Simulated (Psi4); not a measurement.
# Geometry relaxation of BN (charge +1) (part 1 of 2)

- system: BN (boron nitride), charge +1, multiplicity 2
- method: B3LYP/6-311G**, UKS, dispersion D3(BJ) (Psi4 1.11)

The geometry was optimised with B3LYP/6-311G**.

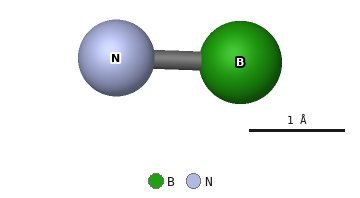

Fig. 1: The input geometry (ball-and-stick view, seen at a tilt). Bond lengths as drawn: B–N 1.32 Å.

Input file (job.inp):
```
memory 1600 mb

molecule {
  1 2
  B      0.00000000     0.00000000    -0.04767968
  N      0.00000000     0.00000000     2.44397335
  units au
  symmetry c1
}

set basis 6-311G**
set reference uks

e, wfn = optimize('b3lyp-d3bj', return_wfn=True)
```

Run on 1 thread of Intel Xeon (Granite Rapids), 12 GiB of memory available, shared host.

Command:
```bash
psi4 -i job.inp -o job.out -n 1
```

Output:
```
Psi4 1.11 release

gradient() will perform analytic gradient computation.

   => Loading Basis Set <=

    Name: 6-311G**
    Role: ORBITAL
    Keyword: BASIS

   => B3LYP-D3(BJ): Empirical Dispersion <=

        s6 =       1.000000
        s8 =       1.988900
        a1 =       0.398100
        a2 =       4.421100

         ---------------------------------------------------------
                                   SCF
                              UKS Reference
                        1 Threads,   1525 MiB Core
         ---------------------------------------------------------

  ==> Geometry <==

    Molecular point group: c1
    Full point group: C_inf_v

    Geometry (in Bohr), charge = 1, multiplicity = 2:

       Center              X                  Y                   Z               Mass
    ------------   -----------------  -----------------  -----------------  -----------------
         B            0.000000000000     0.000000000000    -1.394941331414    11.009305360000
         N            0.000000000000     0.000000000000     1.096711698586    14.003074004430

  Running in c1 symmetry.

  Rotational constants: A = ************  B =      1.57322  C =      1.57322 [cm^-1]
  Rotational constants: A = ************  B =  47164.09530  C =  47164.09530 [MHz]
  Nuclear repulsion =   14.046899619888089

  Charge       = 1
  Multiplicity = 2
  Electrons    = 11
  Nalpha       = 6
  Nbeta        = 5

  ==> Algorithm <==

  SCF Algorithm Type is DF.
  DIIS enabled.
  MOM disabled.
  Fractional occupation disabled.
  Guess Type is SAD.
  Energy threshold   = 1.00e-08
  Density threshold  = 1.00e-08
  Integral threshold = 1.00e-12

  ==> Primary Basis <==

  Basis Set: 6-311G**
    Blend: 6-311G**
    Number of shells: 16
    Number of basis functions: 36
    Number of Cartesian functions: 38
    Spherical Harmonics?: true
    Max angular momentum: 2

  ==> DFT Potential <==

   => LibXC <=

    Version 7.1.2

   => Composite Functional: B3LYP-D3BJ2B <=

    B3LYP-d3bj2b Hyb-GGA Exchange-Correlation Functional

    Deriv               =              1
    GGA                 =           TRUE
    Meta                =          FALSE

    Exchange Hybrid     =           TRUE
    MP2 Hybrid          =          FALSE

   => Exchange Functionals <=

    0.0800   Slater exchange
    0.7200         Becke 88

   => Exact (HF) Exchange <=

    0.2000               HF

   => Correlation Functionals <=

    0.1900   Vosko, Wilk & Nusair (VWN5_RPA)
    0.8100   Lee, Yang & Parr

   => LibXC Density Thresholds  <==

    XC_HYB_GGA_XC_B3LYP:  1.00E-15

   => Molecular Quadrature <=

    Radial Scheme          =       TREUTLER
    Pruning Scheme         =           NONE
    Nuclear Scheme         =       TREUTLER

    Blocking Scheme        =         OCTREE
    BS radius alpha        =              1
    Pruning alpha          =              1
    Radial Points          =             75
    Spherical Points       =            302
    Total Points           =          43050
    Total Blocks           =            389
    Max Points             =            255
    Max Functions          =             36
    Weights Tolerance      =       1.00E-15

   => Loading Basis Set <=

    Name: (6-311G** AUX)
    Role: JKFIT
    Keyword: DF_BASIS_SCF

  ==> Integral Setup <==

  DFHelper Memory: AOs need 0.002 GiB; user supplied 1.075 GiB.
  SCF_SUBTYPE=INCORE selected. In-core MEM_DF algorithm will be used.
  Using in-core AOs.

  ==> MemDFJK: Density-Fitted J/K Matrices <==

    J tasked:                   Yes
    K tasked:                   Yes
    wK tasked:                   No
    Memory [MiB]:              1100
    Algorithm:                 Core
    Schwarz Cutoff:           1E-12
    Mask sparsity (%):       0.0000
    Fitting Condition:        1E-10

   => Auxiliary Basis Set <=

  Basis Set: (6-311G** AUX)
    Blend: CC-PVTZ-JKFIT
    Number of shells: 50
    Number of basis functions: 158
    Number of Cartesian functions: 192
    Spherical Harmonics?: true
    Max angular momentum: 4

  Cached 100.0% of DFT collocation blocks in 0.042 [GiB].

  Minimum eigenvalue in the overlap matrix is 1.3217172952E-02.
  Reciprocal condition number of the overlap matrix is 3.5889813434E-03.
    Using symmetric orthogonalization.

  ==> Pre-Iterations <==

  SCF Guess: Superposition of Atomic Densities via on-the-fly atomic UHF (no occupation information).

   -------------------------
    Irrep   Nso     Nmo
   -------------------------
     A         36      36
   -------------------------
    Total      36      36
   -------------------------

  ==> Iterations <==

                           Total Energy        Delta E     RMS |[F,P]|

   @DF-UKS iter SAD:   -78.82840779037626   -7.88284e+01   0.00000e+00
   @DF-UKS iter   1:   -78.75201301230079    7.63948e-02   1.70513e-02 DIIS/ADIIS
   @DF-UKS iter   2:   -75.79520039686126    2.95681e+00   5.40728e-02 DIIS/ADIIS
   @DF-UKS iter   3:   -78.90200549666352   -3.10681e+00   1.12853e-02 DIIS/ADIIS
   @DF-UKS iter   4:   -78.97774588876672   -7.57404e-02   2.43639e-03 DIIS/ADIIS
   @DF-UKS iter   5:   -78.98199032819376   -4.24444e-03   2.47517e-04 DIIS/ADIIS
   @DF-UKS iter   6:   -78.98221986472066   -2.29537e-04   2.54895e-04 DIIS/ADIIS
   @DF-UKS iter   7:   -78.98237789827587   -1.58034e-04   2.44245e-04 DIIS/ADIIS
   @DF-UKS iter   8:   -78.98149795622055    8.79942e-04   2.13274e-04 DIIS/ADIIS
   @DF-UKS iter   9:   -78.98133838928138    1.59567e-04   6.68282e-05 DIIS
   @DF-UKS iter  10:   -78.98133391984152    4.46944e-06   4.42372e-05 DIIS
   @DF-UKS iter  11:   -78.98133539980581   -1.47996e-06   1.23876e-05 DIIS
   @DF-UKS iter  12:   -78.98133554584857   -1.46043e-07   1.11303e-06 DIIS
   @DF-UKS iter  13:   -78.98133553861847    7.23010e-09   3.11529e-06 DIIS
   @DF-UKS iter  14:   -78.98133554484080   -6.22234e-09   7.74797e-07 DIIS
   @DF-UKS iter  15:   -78.98133554528444   -4.43634e-10   6.70428e-08 DIIS
   @DF-UKS iter  16:   -78.98133554528715   -2.71427e-12   1.36653e-08 DIIS
   @DF-UKS iter  17:   -78.98133554528727   -1.13687e-13   2.37671e-09 DIIS
  Energy and wave function converged.

  ==> Post-Iterations <==

   Electrons on quadrature grid:
      Nalpha   =    6.0000001685 ; deviation = 1.685e-07
      Nbeta    =    4.9999999931 ; deviation = -6.871e-09
      Ntotal   =   11.0000001617 ; deviation = 1.617e-07

   @Spin Contamination Metric:   1.751363985E-02
   @S^2 Expected:                7.500000000E-01
   @S^2 Observed:                7.675136398E-01
   @S   Expected:                5.000000000E-01
   @S   Observed:                5.000000000E-01

    Orbital Energies [Eh]
    ---------------------

    Alpha Occupied:

       1A    -14.747629     2A     -7.285541     3A     -1.199351
       4A     -0.728886     5A     -0.708229     6A     -0.664279

    Alpha Virtual:

       7A     -0.579615     8A     -0.367058     9A     -0.341312
      10A     -0.115469    11A     -0.021497    12A     -0.012250
      13A     -0.004252    14A      0.198801    15A      0.281002
      16A      0.346879    17A      0.373089    18A      0.445183
      19A      0.445443    20A      0.560515    21A      0.581884
      22A      0.683308    23A      0.982742    24A      1.294978
      25A      1.310800    26A      1.517224    27A      1.635455
      28A      1.635501    29A      2.000055    30A      2.036562
      31A      2.258362    32A      3.297288    33A      3.339292
      34A      3.798923    35A     13.838309    36A     34.899249

    Beta Occupied:

       1A    -14.734719     2A     -7.279981     3A     -1.153008
       4A     -0.716051     5A     -0.649590

    Beta Virtual:

       6A     -0.562430     7A     -0.541892     8A     -0.329731
       9A     -0.297864    10A     -0.105478    11A     -0.013906
      12A     -0.002585    13A      0.003920    14A      0.217155
      15A      0.284719    16A      0.379857    17A      0.394586
      18A      0.470110    19A      0.473734    20A      0.589497
      21A      0.599029    22A      0.699816    23A      0.999816
      24A      1.314936    25A      1.321928    26A      1.529132
      27A      1.691061    28A      1.696931    29A      2.038418
      30A      2.048289    31A      2.271540    32A      3.351986
      33A      3.372841    34A      3.805473    35A     13.846662
      36A     34.913342

    Final Occupation by Irrep:
              A
    DOCC [     5 ]
    SOCC [     1 ]
    NA   [     6 ]
    NB   [     5 ]

  @DF-UKS Final Energy:   -78.98133554528727

   => Energetics <=

    Nuclear Repulsion Energy =             14.0468996198880891
    One-Electron Energy =                -130.0773850165703038
    Two-Electron Energy =                  45.5211989990273125
    DFT Exchange-Correlation Energy =      -8.4709261167087817
    Empirical Dispersion Energy =          -0.0011230309235780
    VV10 Nonlocal Energy =                  0.0000000000000000
    Total Energy =                        -78.9813355452872656

  UHF NO Occupations:
  HONO-2 :    4  A 1.9996179
  HONO-1 :    5  A 1.9917300
  HONO-0 :    6  A 1.0000000
  LUNO+0 :    7  A 0.0082700
  LUNO+1 :    8  A 0.0003821
  LUNO+2 :    9  A 0.0001388
  LUNO+3 :   10  A 0.0000001

Computation Completed

Properties will be evaluated at   0.000000,   0.000000,   0.000000 [a0]

Properties computed using the SCF density matrix

 Multipole Moments:

 ------------------------------------------------------------------------------------
     Multipole            Electronic (a.u.)      Nuclear  (a.u.)        Total (a.u.)
 ------------------------------------------------------------------------------------

 L = 1.  Multiply by 2.5417464519 to convert [e a0] to [Debye]
 Dipole X            :          0.0000000            0.0000000            0.0000000
 Dipole Y            :          0.0000000            0.0000000            0.0000000
 Dipole Z            :         -2.4219183            0.7022752           -1.7196431
 Magnitude           :                                                    1.7196431

 ------------------------------------------------------------------------------------

	total time  =          2 seconds =       0.03 minutes

         ------------------------------------------------------------
                                   SCF GRAD
         ------------------------------------------------------------

  ==> Geometry <==

    Molecular point group: c1
    Full point group: C_inf_v

    Geometry (in Bohr), charge = 1, multiplicity = 2:

       Center              X                  Y                   Z               Mass
    ------------   -----------------  -----------------  -----------------  -----------------
         B            0.000000000000     0.000000000000    -1.394941331414    11.009305360000
         N            0.000000000000     0.000000000000     1.096711698586    14.003074004430

  Nuclear repulsion =   14.046899619888089

  ==> Basis Set <==

  Basis Set: 6-311G**
    Blend: 6-311G**
    Number of shells: 16
    Number of basis functions: 36
    Number of Cartesian functions: 38
    Spherical Harmonics?: true
    Max angular momentum: 2

  ==> DFJKGrad: Density-Fitted SCF Gradients <==

    Gradient:                    1
    J tasked:                  Yes
    K tasked:                  Yes
    wK tasked:                  No
    Integrals threads:           1
    Memory [MiB]:             1144
    Schwarz Cutoff:          1E-12
    Fitting Condition:       1E-10

   => Auxiliary Basis Set <=

  Basis Set: (6-311G** AUX)
    Blend: CC-PVTZ-JKFIT
    Number of shells: 50
    Number of basis functions: 158
    Number of Cartesian functions: 192
    Spherical Harmonics?: true
    Max angular momentum: 4

   => Molecular Quadrature <=

    Radial Scheme          =       TREUTLER
    Pruning Scheme         =           NONE
    Nuclear Scheme         =       TREUTLER

    Blocking Scheme        =         OCTREE
    BS radius alpha        =              1
    Pruning alpha          =              1
    Radial Points          =             75
    Spherical Points       =            302
    Total Points           =          43050
    Total Blocks           =            389
    Max Points             =            255
    Max Functions          =             36
    Weights Tolerance      =       1.00E-15

  -Total Gradient:
     Atom            X                  Y                   Z
    ------   -----------------  -----------------  -----------------
       1        0.000000000000    -0.000000000000     0.010565139312
       2        0.000000000000    -0.000000000000    -0.010575451066

	total time  =          1 seconds =       0.02 minutes

    			-----------------------------------------

    			 OPTKING 3.0: for geometry optimizations

    			        with contributions from

    			-----------------------------------------

	                            ===> Fragment 1 <==

	 Z (Atomic Numbers)          Masses                          Geom
	       5.000000            11.009305          0.00000000  0.00000000 -1.39494133
	       7.000000            14.003074          0.00000000  0.00000000  1.09671170

	 - Coordinate -           - BOHR/RAD -       - ANG/DEG -
	 R(1,2)           =         2.491653           1.318526

	        --- Internal Coordinate Step in ANG or DEG, aJ/ANG or AJ/DEG ---
	-------------------------------------------------------------------------------
	           Coordinate      Previous         Force          Change          New
	           ----------      --------        ------          ------        ------
	               R(1,2)       1.31853        0.08709        0.00898       1.32750
	-------------------------------------------------------------------------------

	                                 ==> Convergence Check <==

	Measures of convergence in internal coordinates in au.

	Criteria marked as inactive (o), active & met (*), and active & unmet ( ).

	----------------------------------------------------------------------------------------------~
	   Step    Total Energy     Delta E     Max Force     RMS Force      Max Disp      RMS Disp   ~
	----------------------------------------------------------------------------------------------~
	  Convergence Criteria     1.00e-06 *    3.00e-04 *             o    1.20e-03 *             o~
	----------------------------------------------------------------------------------------------~
	     1     -78.98133555   -7.90e+01      1.06e-02      1.06e-02 o    1.70e-02      1.70e-02 o  ~
	----------------------------------------------------------------------------------------------

Next Geometry in Ang
	Fragment 1 (Ang)

	    B   0.0000000000   0.0000000000  -0.7426590833
	    N   0.0000000000   0.0000000000   0.5848427580

    Structure for next step:
    Molecular point group: c1
    Full point group: C_inf_v

    Geometry (in Bohr), charge = 1, multiplicity = 2:

    B            0.000000000000     0.000000000000    -1.404437368254
    N            0.000000000000     0.000000000000     1.104177542817

gradient() will perform analytic gradient computation.

  ==> Geometry <==

    Molecular point group: c1
    Full point group: C_inf_v

    Geometry (in Bohr), charge = 1, multiplicity = 2:

       Center              X                  Y                   Z               Mass
    ------------   -----------------  -----------------  -----------------  -----------------
         B            0.000000000000     0.000000000000    -1.404437368254    11.009305360000
         N            0.000000000000     0.000000000000     1.104177542817    14.003074004430

  Running in c1 symmetry.

  Rotational constants: A = ************  B =      1.55202  C =      1.55202 [cm^-1]
  Rotational constants: A = ************  B =  46528.45592  C =  46528.45592 [MHz]
  Nuclear repulsion =   13.951922172486208

  Charge       = 1
  Multiplicity = 2
  Electrons    = 11
  Nalpha       = 6
  Nbeta        = 5

  ==> Algorithm <==

  SCF Algorithm Type is DF.
  DIIS enabled.
  MOM disabled.
  Fractional occupation disabled.
  Guess Type is READ.
  Energy threshold   = 1.00e-08
  Density threshold  = 1.00e-08
  Integral threshold = 1.00e-12

   => Loading Basis Set <=

    Name: 6-311G**
    Role: ORBITAL
    Keyword: BASIS

  Reading orbitals from file scr/output.180.npy, no projection.

   => Auxiliary Basis Set <=

  Basis Set: (6-311G** AUX)
    Blend: CC-PVTZ-JKFIT
    Number of shells: 50
    Number of basis functions: 158
    Number of Cartesian functions: 192
    Spherical Harmonics?: true
    Max angular momentum: 4

  Cached 100.0% of DFT collocation blocks in 0.042 [GiB].

  Minimum eigenvalue in the overlap matrix is 1.3536856926E-02.
  Reciprocal condition number of the overlap matrix is 3.6826398748E-03.
    Using symmetric orthogonalization.

  ==> Pre-Iterations <==

  SCF Guess: Orbitals guess was supplied from a previous computation.
```

Cost: the Psi4 run behind this (2 atoms in its input) took 6 s (wall time) on one thread of Intel Xeon 6975P-C (Granite Rapids). The machine was shared with other jobs, which can slow a run.
